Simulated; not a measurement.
# 1T-CrSe2 monolayer in a perpendicular field

Aim: how the 1T-CrSe2 monolayer screens a field along its normal, and what the field does to its bands. A positive field points along +c.

Calculated with an electronic-structure code; plane-wave DFT, PBE+U-D3(BJ), built-in PAW (set soft_1); PAW set soft_1, in the first sound run; inputs show where later runs differ.

### Step 1. The structure

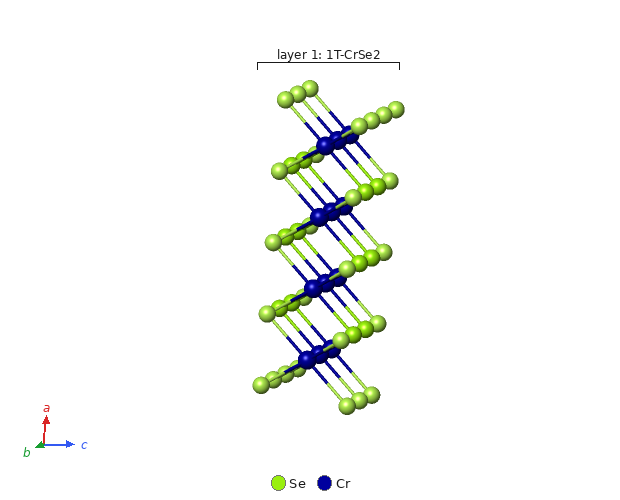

The starting structure, seen from the side, with the c axis across the page (selenium green, chromium blue). 3×2×1 cells are drawn. Some periodic images of atoms are drawn too.

The cell holds 3 atoms: 2 Se and 1 Cr. Its edges and angles: a = 3.210 Å, b = 3.210 Å, c = 37.569 Å, α = 90.0°, β = 90.0°, γ = 120.0°. Vacuum lies along c.

### Step 2. Relaxing the slab

The starting cell is a guess, so the in-plane lattice and the atoms are relaxed first, with the slab cut off from its images along the normal.

Input file input.yaml:

```yaml
crystal:
  lattice:
    - [3.21, 0.0, 0.0]
    - [-1.605, 2.7799415461, 0.0]
    - [0.0, 0.0, 37.5687251346]
  atoms:
    - { symbol: Se, position: [0.6666666667, 0.3333333333, 0.4564967254] }
    - { symbol: Cr, position: [0.0, 0.0, 0.5], spin: 3.0 }
    - { symbol: Se, position: [0.3333333333, 0.6666666667, 0.5435032746] }
  periodic: [true, true, false]
magnetization:
  spin_polarized: true
kpoints:
  mp_grid: { grid: [12, 12, 1] }
hamiltonian:
  xc: pbe
  dispersion: d3bj
  hubbard: { sites: [{ species: Cr, l: d, u_eff: 3.0 }] }
  pseudopotentials: { kind: paw, paw: { folder: soft_1 } }
scf:
  occupations: { method: fermi_dirac, width: 0.05 }
  convergence: { dr2_threshold: 1.0e-09 }
relax:
  f_tol: 0.004
  max_steps: 90
  cell: {}
output:
  write_potential: true
  write_density: true
  volumetric_format: npy
```

Launch:

```bash
$ dft run input.yaml --threads 4 --pin off --max-ram 6144MiB --backend cpu --events-out ev --progress --plain --runs-dir out
```

Numbers of over 12 decimals in the logs are rounded to 6 here.

What it wrote:

```text
Warning: relax.cell: scf.convergence.dr2_threshold = 1e-9 eV is looser than the 1.7039735911e-10 eV advised for a relaxation that steers and ends on the stress (1e-10 eV for each atom of the cell: 3, times the square of relax.cell.stress_2d_tol = 0.05 N/m over 13.3 Å (the atoms' height at the walk's start and 5 Å past either face), 3.768e-2 GPa, over a crystal's default 0.05). What an SCF threshold leaves in a stress goes as its square root, and in the free energy as the threshold itself, and one threshold admits the most on a small cell: [figures from the program's tests cut] Set scf.convergence.dr2_threshold to 1.7039735911e-10 eV or tighter. [rest of the remark cut]
Se: projections on atomic orbitals take those of the free atom [Ar] 3d10 4s2 4p4, of charge +0.00 (hamiltonian.pseudopotentials.projection_atoms); the dataset's partial waves leave at most 2.3e-6 of an orbital's norm unspanned inside its sphere
Cr: projections on atomic orbitals take those of the free atom [Ne] 3s2 3p6 3d5 4s1, of charge +0.00 (hamiltonian.pseudopotentials.projection_atoms); the dataset's partial waves leave at most 7.0e-7 of an orbital's norm unspanned inside its sphere
Engine: dft, aarch64-unknown-linux-gnu
Pseudopotentials: kind: paw
Pseudopotential: Se, paw, valence charge 16, recommended cutoff 420 eV (normal), soft_1/Se.paw
Pseudopotential: Cr, paw, valence charge 14, recommended cutoff 420 eV (normal), soft_1/Cr.paw
Functional definition: PBE
  parameter kappa = 0.804
  parameter beta = 0.066725
  exchange = pbe_x(kappa = kappa, mu = beta*pi^2/3)
  correlation = pbe_c(beta = beta)
Crystal: 3 atoms, lattice volume = 335.249 Å³
Basis set: ecut = 420 eV, 6641 PW (Γ), exchange–correlation on 48×48×512 points (8 copies of the dense FFT grid, shifted against one another)
Bands: 30, of which v1, the nominal top of the filled ones, is band 23 counted from 1 (22 counted from 0)
Symmetry: 12 space group operations
Space group: P-3m1 (ITA 164), of the structure as read, at distance tolerance 6.9e-5 Å
Magnetic group: BNS 164.85 (UNI 1315), of the structure as read, at distance tolerance 6.9e-5 Å
k-points: 19 of 144
Non-local potential: Se, projectors of the file, l = 0: 2, l = 1: 2, l = 2: 3, l = 3: 1
Non-local potential: Cr, projectors of the file, l = 0: 3, l = 1: 2, l = 2: 3, l = 3: 1
PAW form: soft (Blöchl's): semilocal exchange-correlation on the pseudo side does not see the compensation charge
PAW one-centre angular grid: Se, 590 points (default); XC on 64 Gauss nodes
PAW one-centre angular grid: Cr, 590 points (default); XC on 64 Gauss nodes
Initial density: superposition of atomic densities (neutral atoms: chi_scale 0, normalization atom)
Starting moments: Σ|m| = 3 μB on 1 of 3 sites
Initial wavefunctions: pseudopotential atomic-orbital guess
Functional: x = pbe(κ = 0.804, μ = 0.219515), c = pbe(β = 0.066725)
SCF iter   1: F=—  HF=-14316.807265 eV  |F-HF|=—  |Δ(HF+E_count)|=         —  Δρ=3.45e-2 (↑3.45e-2 ↓2.41e-2)  dr2=1.39e1  dr2_m=2.16e-1  M=2.101 μB ∫|m|=2.881 μB  β_m=0.30  ethr=3.10e-3  ⟨swp⟩=15.6  Hψ=7688  notcnv=0
preconditioner: auto → none  [metal: Δε(μ)=0.027 eV  Ē_g=9.888 eV  σ=0.050 eV  W_gap=0.13  n_scr=22 (ndim 8)  ℏωp=8.6 eV  f_vac=0.804  D(μ)=2.37/eV (n_scr^D=12)  sad-step TF]
SCF iter   2: F=—  HF=-14315.692041 eV  |F-HF|=—  |Δ(HF+E_count)|=    1.12e0  Δρ=2.53e-2 (↑2.53e-2 ↓7.44e-3)  dr2=3.05e0  dr2_m=6.44e-1  M=2.704 μB ∫|m|=3.689 μB  β_m=1.00  ethr=3.10e-3  ⟨swp⟩=4.7  Hψ=3203  notcnv=0  defer=66
SCF iter   3: F=—  HF=-14315.556309 eV  |F-HF|=—  |Δ(HF+E_count)|=   1.36e-1  Δρ=5.56e-3 (↑5.56e-3 ↓3.84e-3)  dr2=2.78e-1  dr2_m=1.15e-2  M=2.499 μB ∫|m|=3.737 μB  β_m=0.30  ethr=3.10e-3  ⟨swp⟩=4.1  Hψ=2247  notcnv=0  defer=72
SCF iter   4: F=—  HF=-14315.632533 eV  |F-HF|=—  |Δ(HF+E_count)|=   7.62e-2  Δρ=2.85e-3 (↑2.85e-3 ↓2.16e-3)  dr2=3.78e-2  dr2_m=3.90e-3  M=2.561 μB ∫|m|=3.783 μB  β_m=1.00  ethr=6.05e-4  ⟨swp⟩=2.7  Hψ=1734  notcnv=0  defer=73
SCF iter   5: F=—  HF=-14315.687453 eV  |F-HF|=—  |Δ(HF+E_count)|=   5.49e-2  Δρ=7.74e-4 (↑7.74e-4 ↓3.26e-4)  dr2=2.21e-3  dr2_m=6.43e-4  M=2.574 μB ∫|m|=3.830 μB  β_m=1.00  ethr=8.21e-5  ⟨swp⟩=3.0  Hψ=2426  notcnv=0  defer=77
SCF iter   6: F=—  HF=-14315.723498 eV  |F-HF|=—  |Δ(HF+E_count)|=   3.60e-2  Δρ=4.18e-4 (↑4.18e-4 ↓2.02e-4)  dr2=6.23e-4  dr2_m=1.01e-4  M=2.584 μB ∫|m|=3.829 μB  β_m=1.00  ethr=4.81e-6  ⟨swp⟩=3.2  Hψ=1965  notcnv=0  defer=75
SCF iter   7: F=—  HF=-14315.744032 eV  |F-HF|=—  |Δ(HF+E_count)|=   2.05e-2  Δρ=1.93e-4 (↑1.93e-4 ↓1.15e-4)  dr2=1.27e-4  dr2_m=4.68e-5  M=2.593 μB ∫|m|=3.816 μB  β_m=0.30  ethr=1.35e-6  ⟨swp⟩=3.0  Hψ=2342  notcnv=0  defer=75
Mixer restart at iter 7: flushing history
spin-set hold released at iteration 7 (site moments contracting): the magnetisation degrees of freedom join the quasi-Newton model from the next iteration; the mixer history was flushed
SCF iter   8: F=—  HF=-14315.755665 eV  |F-HF|=—  |Δ(HF+E_count)|=   1.16e-2  Δρ=2.91e-4 (↑2.91e-4 ↓9.57e-5)  dr2=2.37e-4  dr2_m=9.82e-5  M=2.599 μB ∫|m|=3.805 μB  β_m=0.65  ethr=2.75e-7  ⟨swp⟩=3.0  Hψ=2271  notcnv=0  defer=75
SCF iter   9: F=—  HF=-14315.778435 eV  |F-HF|=—  |Δ(HF+E_count)|=   2.28e-2  Δρ=2.00e-3 (↑2.00e-3 ↓1.27e-3)  dr2=7.44e-2  dr2_m=7.50e-4  M=2.632 μB ∫|m|=3.784 μB  β_m=0.40  ethr=2.75e-7  ⟨swp⟩=5.0  Hψ=3041  notcnv=0  defer=75  recentre
SCF iter  10: F=—  HF=-14315.769913 eV  |F-HF|=—  |Δ(HF+E_count)|=   8.52e-3  Δρ=4.08e-4 (↑4.08e-4 ↓1.38e-4)  dr2=3.59e-4  dr2_m=2.16e-4  M=2.619 μB ∫|m|=3.764 μB  β_m=0.57  ethr=2.75e-7  ⟨swp⟩=4.3  Hψ=3011  notcnv=0  defer=79
SCF iter  11: F=—  HF=-14315.770234 eV  |F-HF|=—  |Δ(HF+E_count)|=   3.20e-4  Δρ=2.31e-4 (↑2.31e-4 ↓1.36e-4)  dr2=2.42e-4  dr2_m=9.78e-5  M=2.622 μB ∫|m|=3.752 μB  β_m=0.71  ethr=2.75e-7  ⟨swp⟩=3.0  Hψ=2377  notcnv=0  defer=80
SCF iter  12: F=—  HF=-14315.770461 eV  |F-HF|=—  |Δ(HF+E_count)|=   2.27e-4  Δρ=1.27e-4 (↑1.27e-4 ↓5.05e-5)  dr2=2.82e-5  dr2_m=2.28e-5  M=2.626 μB ∫|m|=3.729 μB  β_m=0.77  ethr=2.75e-7  ⟨swp⟩=3.1  Hψ=2106  notcnv=0  defer=80
SCF iter  13: F=—  HF=-14315.770468 eV  |F-HF|=—  |Δ(HF+E_count)|=   7.16e-6  Δρ=1.84e-5 (↑1.84e-5 ↓1.74e-5)  dr2=3.76e-7  dr2_m=8.75e-7  M=2.627 μB ∫|m|=3.723 μB  β_m=0.85  ethr=6.12e-8  ⟨swp⟩=3.2  Hψ=2238  notcnv=0  defer=80
SCF iter  14: F=—  HF=-14315.770468 eV  |F-HF|=—  |Δ(HF+E_count)|=   3.69e-7  Δρ=3.99e-6 (↑3.99e-6 ↓3.37e-6)  dr2=1.59e-7  dr2_m=5.91e-9  M=2.627 μB ∫|m|=3.722 μB  β_m=0.70  ethr=8.17e-10  ⟨swp⟩=3.9  Hψ=2548  notcnv=0  defer=80
[...]
SCF iter   5: F=—  HF=-14316.067996 eV  |F-HF|=—  |Δ(HF+E_count)|=   6.83e-2  Δρ=1.11e-3 (↑1.11e-3 ↓3.28e-4)  dr2=6.80e-3  dr2_m=1.31e-3  M=2.490 μB ∫|m|=4.211 μB  β_m=1.00  ethr=7.98e-5  ⟨swp⟩=3.4  Hψ=2227  notcnv=0  defer=71
SCF iter   6: F=—  HF=-14316.096832 eV  |F-HF|=—  |Δ(HF+E_count)|=   2.88e-2  Δρ=3.15e-4 (↑3.15e-4 ↓1.74e-4)  dr2=3.09e-4  dr2_m=6.31e-5  M=2.493 μB ∫|m|=4.211 μB  β_m=1.00  ethr=1.48e-5  ⟨swp⟩=2.3  Hψ=1734  notcnv=0  defer=75
SCF iter   7: F=—  HF=-14316.114716 eV  |F-HF|=—  |Δ(HF+E_count)|=   1.79e-2  Δρ=1.85e-4 (↑1.85e-4 ↓9.22e-5)  dr2=8.21e-5  dr2_m=4.30e-5  M=2.504 μB ∫|m|=4.199 μB  β_m=0.30  ethr=6.72e-7  ⟨swp⟩=3.2  Hψ=2331  notcnv=0  defer=75
Mixer restart at iter 7: flushing history
spin-set hold released at iteration 7 (site moments contracting): the magnetisation degrees of freedom join the quasi-Newton model from the next iteration; the mixer history was flushed
SCF iter   8: F=—  HF=-14316.124610 eV  |F-HF|=—  |Δ(HF+E_count)|=   9.89e-3  Δρ=2.91e-4 (↑2.91e-4 ↓9.11e-5)  dr2=1.85e-4  dr2_m=1.09e-4  M=2.512 μB ∫|m|=4.185 μB  β_m=0.65  ethr=1.78e-7  ⟨swp⟩=2.9  Hψ=2233  notcnv=0  defer=75
SCF iter   9: F=—  HF=-14316.142821 eV  |F-HF|=—  |Δ(HF+E_count)|=   1.82e-2  Δρ=1.73e-3 (↑1.73e-3 ↓9.44e-4)  dr2=4.88e-2  dr2_m=9.08e-4  M=2.556 μB ∫|m|=4.162 μB  β_m=0.41  ethr=1.78e-7  ⟨swp⟩=4.5  Hψ=2945  notcnv=0  defer=75  recentre
SCF iter  10: F=—  HF=-14316.137180 eV  |F-HF|=—  |Δ(HF+E_count)|=   5.64e-3  Δρ=4.55e-4 (↑4.55e-4 ↓1.42e-4)  dr2=5.56e-4  dr2_m=2.93e-4  M=2.539 μB ∫|m|=4.134 μB  β_m=0.65  ethr=1.78e-7  ⟨swp⟩=4.1  Hψ=2903  notcnv=0  defer=75
SCF iter  11: F=—  HF=-14316.137702 eV  |F-HF|=—  |Δ(HF+E_count)|=   5.22e-4  Δρ=2.35e-4 (↑2.35e-4 ↓1.18e-4)  dr2=5.42e-4  dr2_m=9.43e-5  M=2.546 μB ∫|m|=4.114 μB  β_m=0.65  ethr=1.78e-7  ⟨swp⟩=3.0  Hψ=2316  notcnv=0  defer=76
SCF iter  12: F=—  HF=-14316.137815 eV  |F-HF|=—  |Δ(HF+E_count)|=   1.13e-4  Δρ=1.29e-4 (↑1.29e-4 ↓5.08e-5)  dr2=2.94e-5  dr2_m=2.69e-5  M=2.552 μB ∫|m|=4.094 μB  β_m=0.74  ethr=1.78e-7  ⟨swp⟩=3.0  Hψ=2286  notcnv=0  defer=76
SCF iter  13: F=—  HF=-14316.137826 eV  |F-HF|=—  |Δ(HF+E_count)|=   1.08e-5  Δρ=3.10e-5 (↑3.10e-5 ↓1.77e-5)  dr2=9.77e-7  dr2_m=1.97e-6  M=2.554 μB ∫|m|=4.087 μB  β_m=0.87  ethr=6.38e-8  ⟨swp⟩=3.1  Hψ=1870  notcnv=0  defer=76
SCF iter  14: F=—  HF=-14316.137827 eV  |F-HF|=—  |Δ(HF+E_count)|=   1.17e-6  Δρ=2.44e-6 (↑1.87e-6 ↓2.44e-6)  dr2=5.05e-8  dr2_m=3.79e-9  M=2.554 μB ∫|m|=4.086 μB  β_m=0.78  ethr=2.12e-9  ⟨swp⟩=2.9  Hψ=2168  notcnv=0  defer=76
SCF iter  15: F=—  HF=-14316.137827 eV  |F-HF|=—  |Δ(HF+E_count)|=   2.19e-8  Δρ=6.42e-7 (↑6.42e-7 ↓5.65e-7)  dr2=2.17e-9  dr2_m=6.71e-10  M=2.554 μB ∫|m|=4.086 μB  β_m=0.79  ethr=1.10e-10  ⟨swp⟩=3.2  Hψ=2261  notcnv=0  defer=76
iter 16 met the thresholds in force, and the SCF goes on: an eigenvalue changes by 0.15 meV, over its tolerance of 0.05 meV (output.eigenvalues, Limitations)
SCF iter  16: F=-14316.137827 eV  HF=-14316.137827 eV  |F-HF|=3.17e-10  |Δ(HF+E_count)|=  7.02e-10  Δρ=2.35e-7 (↑2.35e-7 ↓1.90e-7)  dr2=1.94e-10  dr2_m=9.68e-11  M=2.554 μB ∫|m|=4.086 μB  β_m=0.78  ethr=2.17e-12  ⟨swp⟩=4.9  Hψ=3519  notcnv=0
SCF iter  17: F=-14316.137827 eV  HF=-14316.137827 eV  |F-HF|=9.06e-10  |Δ(HF+E_count)|=  2.06e-10  Δρ=2.95e-7 (↑2.95e-7 ↓1.24e-7)  dr2=8.51e-10  dr2_m=6.42e-11  M=2.554 μB ∫|m|=4.086 μB  ethr=1.00e-12  ⟨swp⟩=1.8  Hψ=3432  notcnv=0
WARN: dispersion: an atom stands within reach of a switch of its C6 between two reference coordination numbers of its element: through that C6 alone, e_disp changes by 0.025 eV or more while the distances to its neighbours run over a stretch of 0.05 Å that contains this geometry (sites counted from 0 in the run's list of atoms or, in a supercell that it derives, in that cell's: here a list of 3) — site 1 (Cr): coordination number 6.148 (about 5.89 to 6.40 with every neighbour 0.05 Å farther or nearer), switch near 6.223 between the references 1.827 (weight 0.99) and 10.619 (weight 0.01), e_disp changing by some 0.18 eV. [rest of the remark cut]
SCF 1 converged in 17 iterations: F = -14316.137827 eV  dr2 = 8.51e-10
a single-point calculation of the run's input, under the relaxation's own `scf.mixing.negative_modes` where the relaxation goes by `scf.lower_state_search: light` itself or types `scf.max_iter`, was made at the relaxed geometry, from the atoms, in 17 SCF iterations in all. It converged +0.0 meV from the relaxation's final energy, with moments (-0.26, 2.99, -0.26 Bohr magnetons, atom by atom), which does not count as lower, and the relaxation's result stands. No further magnetic order was relaxed to its end, and one can end lower (see `relax.adjacent_minimum`).
SCF converged after 8 iterations
an eigenvalue changed by more than its tolerance at an iteration that met the thresholds in force, so the SCF went on 3 times, its first undamped step at iteration 5: the last check found none over its tolerance
Magnetization: 2.5539 μB (24.2769 up, 21.7231 down)
Absolute magnetization: 4.0711 μB (∫|ρ↑−ρ↓|, with the PAW one-centre terms)
Spin contamination: 0.4774 ħ² per cell (⟨S²⟩ above its minimum at these occupations)
Per-site moments (μB) at R_I (Å): [(-0.263833, 1.044789), (2.988287, 1.044789), (-0.263833, 1.044789)]
Free energy (F): -14316.137827 eV
Harris-Foulkes:  -14316.137827 eV  (|F-HF|=6.37e-11)
Internal energy: -14316.124489 eV  (E = F + TS)
E sigma→0 (E₀):  -14316.131158 eV
Entropy (-TS):   -0.013338 eV (-4.446 meV/atom)
Fermi energy:    -5.964386 eV
--- Per-component energies (eV) ---
  E_band       = -1683.608988
  E_kinetic    = 520.304807
  E_local      = -152915.038659  (includes V_loc(G=0)·N_el)
  E_nonlocal   = -660.466780
  E_hartree    = 76176.716163
  E_xc         = -284.012262
  E_vxc        = -325.327138  (∫ρ·V_xc dr)
  E_hubbard    = 1.758173  (on-site DFT+U / exact-exchange correction)
  E_vhub       = -3.727481  (the Hubbard potential's part of the band-sum identity)
  E_paw        = -5483.245692  (= ΣΔE_a)
  E_vpaw       = -652.785707  (= ΣTr[D̂ρ^β])
  E_aug_tail   = 0.000073  (compensation charges beyond the density's cutoff)
  E_ewald      = 68328.817458
  E_disp       = -0.957769  (pairwise vdW)
  E_smearing   = -0.013338  (= −TS)
  E_closure    = 0.000000  (closes the sum)
  Σ components = -14316.137827   (vs F -14316.137827, Δ=0.00e0)
--- Forces (eV/Å), atoms counted from 1 ---
  atom   1  Se     0.00000000     0.00000000    -0.00007283
  atom   2  Cr     0.00000000     0.00000000     0.00000000
  atom   3  Se    -0.00000000     0.00000000     0.00007283
  max |Σ_I F_I| component: 0.00e0 eV/Å
--- 2D stress c σ (N/m, compression-positive) ---
        0.000973       0.000000      -0.000000
       -0.000000       0.000973       0.000000
       -0.000000       0.000000       0.000000
  P = ½ c Tr σ = 0.0010 N/m
--- Band table (eV; the first three rows and the last of 38) ---
  k-point 0 ↑: bands = [... 19 lower, -7.5310, -7.5310, -7.3906, -6.9205, -4.4650, -4.4650, -2.7620, -2.7620, ... 3 higher]
  k-point 1 ↑: bands = [... 19 lower, -7.7198, -7.6000, -7.4393, -6.6888, -4.8803, -4.5303, -3.2407, -2.8469, ... 3 higher]
  k-point 2 ↑: bands = [... 19 lower, -8.1207, -7.7763, -7.5725, -6.4281, -5.6236, -4.7511, -3.9993, -3.0113, ... 3 higher]
  k-point 18 ↓: bands = [... 19 lower, -8.5042, -7.4209, -7.4209, -1.9405, -1.9405, -1.8040, -1.7957, -1.7957, ... 3 higher]
  the weakly bound empty levels are not read free of the cell's end (hubbard_term)
--- Relaxed structure (17 steps of the walk, 13 accepted, 2 SCFs on fresh bases) ---
  F+E_penalty+E_count = -14316.13782696 eV   max|allowed force component| = 7.283e-5 eV/Å   (the final SCF, on the basis selected at the relaxed cell)
  cell:  # Å, volume = 382.7761 Å³
    - [3.429998, 0, 0]
    - [-1.714999, 2.970465, 0]
    - [0, 0, 37.5687251346]
  atoms:
    - { symbol: Se, position: [0.666667, 0.333333, 0.457968] }
    - { symbol: Cr, position: [0, 0, 0.500000] }
    - { symbol: Se, position: [0.333333, 0.666667, 0.542032] }
```

Run time: 2.4 min. Hardware: 4 threads of Arm Neoverse V1, shared host; peak memory 1 GiB; 9.3 min of CPU time.

Relaxation path:

```csv
step,energy less that of the first step (eV),largest force component (eV/Å),volume (Å³)
1,0.0000,0.4242,335.25
2,-0.1730,0.0613,364.74
3,-0.2526,2.6329,377.53
4,0.1006,1.3356,413.01
5,-0.2483,0.7938,392.56
6,-0.3415,0.3857,385.92
7,-0.3505,0.3046,385.43
8,-0.3488,1.1078,381.26
9,-0.3575,0.1935,386.21
10,-0.3613,0.1011,386.10
11,-0.3641,0.0090,384.64
12,-0.3646,0.0940,382.86
13,-0.3650,0.0101,382.83
14,-0.3650,0.0032,382.60
15*,-0.3674,0.0044,382.60
16,-0.3673,0.0102,382.60
17,-0.3674,0.0026,382.60
18,-0.3674,0.0001,382.78
19*,-0.3674,0.0001,382.78
19*,-0.3674,0.0001,382.78
```

Relaxation steps marked * repeat the geometry before them on a plane-wave basis chosen anew for their cell, so energy and pressure can jump there. Relaxation steps 4, 5, 8, 16 were tried and not accepted.

Forces are held to the 12 operations that the run works with; a distortion that breaks them can't arise in this run.

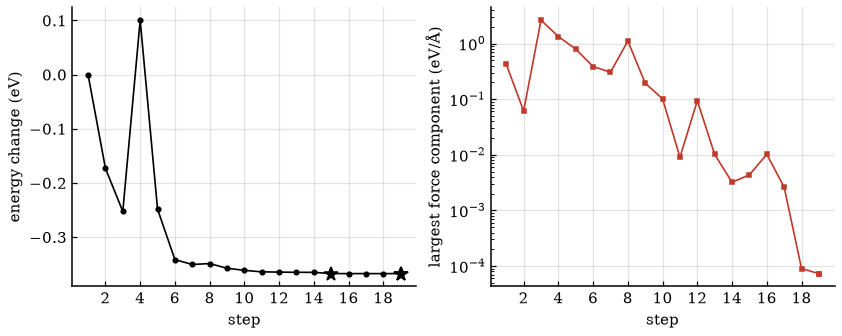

Energy and largest force along the relaxation. Stars mark steps on a basis chosen anew.

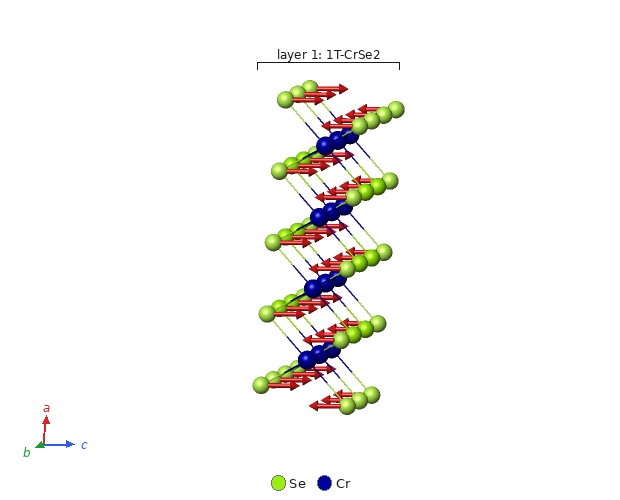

Displacements in the relaxation, exaggerated, measured against the changing cell; the longest in the cell stands for 0.06 Å. 3×2×1 cells are drawn. Some periodic images of atoms are drawn too.

```csv
cell as run,before,after,change
a (Å),3.210,3.430,+6.9 %
b (Å),3.210,3.430,+6.9 %
```

The atoms that moved most (Å, along periodic axes as changes of fractional coordinates times the final cell, across vacuum about the mean position):

| atom | dx | dy | dz | length |
| --- | --- | --- | --- | --- |
| Se3 | 0.000 | 0.000 | -0.055 | 0.055 |
| Se1 | 0.000 | 0.000 | 0.055 | 0.055 |

Final coordinates:

```xyz
3
Lattice="3.4300 0.0000 0.0000 -1.7150 2.9705 0.0000 0.0000 0.0000 37.5687" Properties=species:S:1:pos:R:3
Se    1.7150    0.9902   17.2053
Cr    0.0000    0.0000   18.7844
Se    0.0000    1.9803   20.3635
```

Numbers from this step:

```yaml
energy_at_zero_smearing: -14316.1312 eV
total_moment: 2.554 μB
site_moments: -0.2638, 2.988, -0.2638 μB
```

Site moment by atom:

| atom | site moment (μB) |
| --- | --- |
| Se1 | -0.26 |
| Cr2 | 2.99 |
| Se3 | -0.26 |

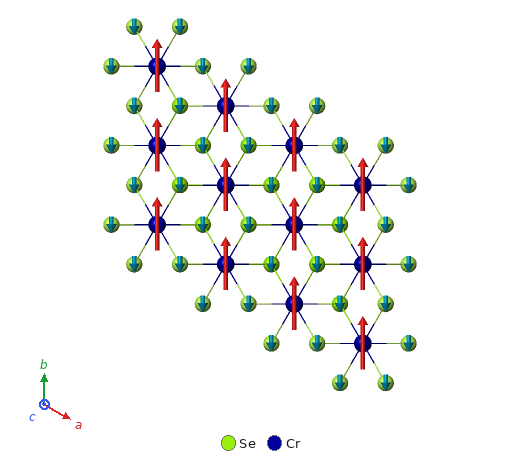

Site moment as arrows, the longest 2.99 μB. Up and down stand for the sign. Arrows give size and sign along the axis of quantisation, drawn up and down the page. Each arrow also spans its atom, so small moments look longer than they are. The two directions have two colours. 3×2×1 cells are drawn. Some periodic images of atoms are drawn too.

The lattice constant a goes from 3.210 to 3.430 Å.

(Part 1 of 4 ends here.)

[Logs are printed without paths, hosts, clocks, repeated set-up lines and the standing remarks that a program may print on its own settings, such as how far it seeks lower states.]

[Hosts, paths, dates, database ids (printed as entryN), source tags and the programs' standing remarks are cut or masked in the printed files.]

[Maps of the electrostatic potential energy from the program leave out the sawtooth potential of an applied field or a dipole correction, so their vacuum need not be flat; planar profiles and work functions include it.]
